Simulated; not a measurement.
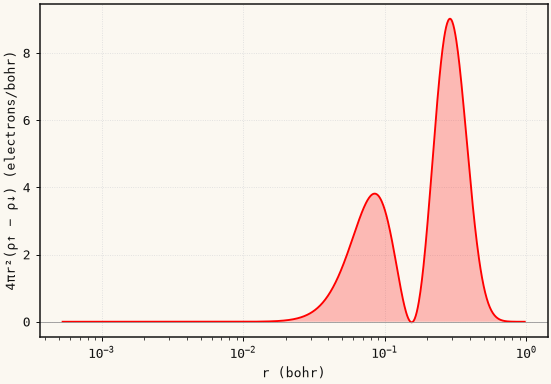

The Am⁵⁷⁺ ion; electrons: [Kr] 4d2 (high spin). Theory: non-relativistic Kohn-Sham, LB94 model potential, spin-polarised, spherical densities, point nucleus (computed with the in-house radial solver).

The plot shows the radial spin density.

### What does the plot show?

The curve integrates to 2 unpaired electrons, held by 4d (+2). Its largest value, 9.02 electrons/bohr, lies near r = 0.29 bohr. Regions of the opposite sign are negligible. At the nucleus the spin density is −2.32 bohr⁻³.

The run behind this needed 0.14 s of wall time on one thread (processor not recorded).
